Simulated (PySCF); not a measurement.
Run report: C5H10O3, spin–spin coupling calculation

C5H10O3, computed with BP86/IGLO-II indirect spin-spin coupling, non-relativistic, gas phase (PySCF 2.14.0).

The run did not end well. The geometry comes from this level: GFN2-xTB, altered.

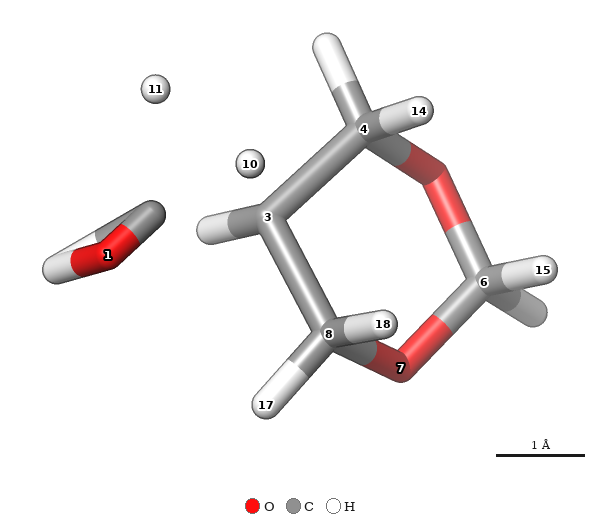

Fig. 1: The structure as given in the input (stick view, seen at a tilt; atoms are numbered from 1 in the order of the input). Sticks are drawn by distance; a stretched bond gets none, so the picture shows separate pieces. Bond lengths as drawn: C–C 1.53 Å, C–H 1.09 to 1.36 Å, C–O 0.70 to 1.41 Å and H–O 0.96 Å.

### Input file
```
{"job": {"kind": "j", "xc": "BP86", "basis": "IGLO-II", "scf": {"max_cycle": 1}}, "charge": 0, "multiplicity": 1}
O     -2.587280     0.546904     1.014568
C     -2.241889     0.286482     0.461562
C     -0.444401    -0.331555     0.231684
C      0.303110    -0.871195    -0.993148
O      1.658217    -1.116900    -0.676633
C      2.284881     0.034574    -0.195885
O      1.695126     0.539891     0.961026
C      0.342598     0.885810     0.734689
H     -2.570347    -0.101737     1.727752
H     -1.931556     0.810391    -0.851818
H     -2.408532    -0.863180    -0.488787
H     -0.417509    -1.100377     1.013248
H     -0.106332    -1.825043    -1.329870
H      0.238333    -0.140707    -1.815828
H      2.287072     0.815286    -0.987311
H      3.307946    -0.245676     0.062034
H     -0.046439     1.250284     1.685984
H      0.282852     1.693487    -0.011918
```

The first line tells a small driver script what to run in PySCF; the rest is the geometry in Å.

Machine: 1 CPU thread, shared host.

Command:
```bash
OMP_NUM_THREADS=1 python <driver script> task.json out
```

### What the program printed
```
final grid: 143384 points
cycle   1  E = -420.0446707532  dE =  3.554e+00  |g| = 1.586e+00  |ddm| = 3.470e+00
SCF not converged, last energy = -420.0446707532
```

### Outcome

```csv
quantity,value
outcome,not converged
total energy,−420.044671 hartree
HOMO,−5.89 eV
LUMO,−3.09 eV
dipole moment,8.48 D
wall time,7.2 s
peak memory,0.73 GiB
```

### What went wrong

Some settings of this run were drawn to be unusual or wrong. The run did not converge. At least one of its steps failed, so the values that rest on that step are not results.

Hardware: one thread of Arm Neoverse V1. The machine was shared with other jobs.
